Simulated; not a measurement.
```xyz
7
charge 0, multiplicity 1
F     1.4926    0.9257    1.1969
B    -0.1995   -1.1396   -0.1823
Si    0.2382    0.7877    0.2045
Cl   -1.5462   -1.4302   -1.2458
H     0.3661   -2.1006    0.2406
H     0.5741    1.4990   -1.0577
H    -0.9253    1.4581    0.8438
```

What structure does this define?

The molecule is BClFH₃Si. The point group is Cs. Coordination: 1 B trigonal planar; 1 Si tetrahedral.

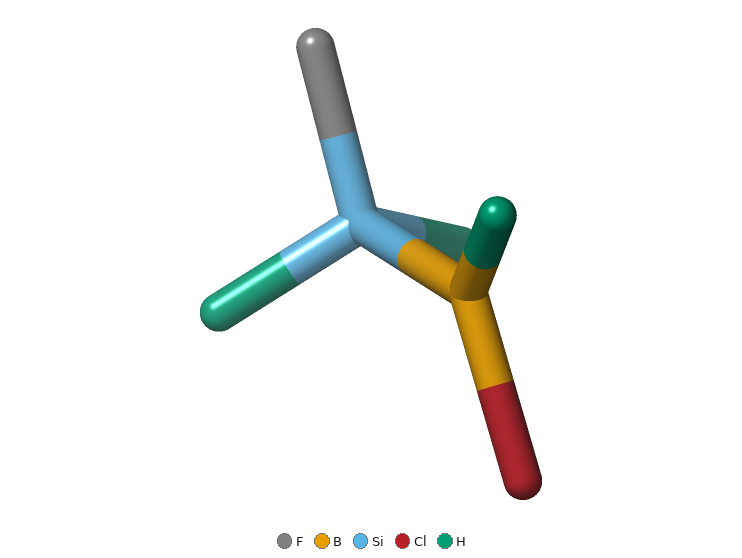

(Drawn from a calculation with the program.)

Cost: the wB97M-V/def2-TZVPP run behind this (7 atoms in its input) took 9 s on 2 threads of Arm Neoverse V2. The host was shared with other jobs. The program was a development build.
